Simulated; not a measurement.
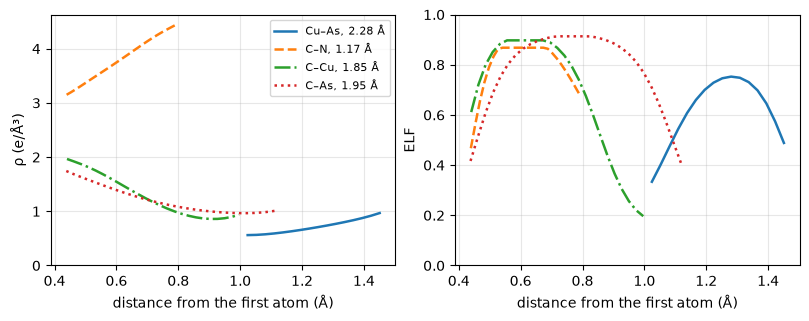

The picture shows: C4H9AsCuN (Cu(AsMe3)(CN)). Total electron density and ELF along straight lines between neighbouring atoms. The curves leave out the atomic cores.

Geometry: r2SCAN-D4/def2-SVP; not at a stationary point (largest force 1.8 eV/Å).

All numbers below come from RKS PBE0-D4/def2-TZVP.

```xyz
16

Cu    0.0074    0.0049   -2.2884
As   -0.0020   -0.0014   -0.0125
C    -1.7353   -0.1695    0.8569
C     1.0058   -1.4189    0.8614
C     0.7174    1.5801    0.8651
H    -1.6193   -0.1600    1.9510
H    -2.2091   -1.1111    0.5444
H    -2.3801    0.6654    0.5470
H     0.6059   -2.3945    0.5500
H     2.0595   -1.3591    0.5534
H     0.9350   -1.3230    1.9552
H     1.7634    1.7221    0.5577
H     0.1396    2.4625    0.5548
H     0.6655    1.4706    1.9586
C     0.0191    0.0130   -4.1419
N     0.0272    0.0188   -5.3126
```

### What can be read from the curves?

Cu–As (2.28 Å): ρ at the midpoint is about 0.61 e/Å³; the ELF peaks at about 0.75 between the atoms.
C–N (1.17 Å): ρ at the midpoint is about 3.7 e/Å³; the ELF peaks at about 0.85 between the atoms; a short, multiple covalent bond.
C–Cu (1.85 Å): ρ at the midpoint is about 0.86 e/Å³; the ELF peaks at about 0.90 in the valence shell of C, 0.6 Å from its nucleus, and is about 0.30 at the midpoint.
C–As (1.95 Å): ρ at the midpoint is about 0.97 e/Å³; the ELF peaks at about 0.90 between the atoms (a covalent bond).

The PBE0-D4/def2-TZVP single point behind this (16 atoms in its input) took 3.7 s on one NVIDIA H100 GPU, with 2 threads of AMD EPYC 7R13. The command was `dft run in.yaml --threads 2 --pin off --events-out ev --progress --plain --max-ram 22528MiB --backend cuda --devices 0, --max-vram 18GiB`. The host and GPU were shared, so the time is rough. The program was a development build.
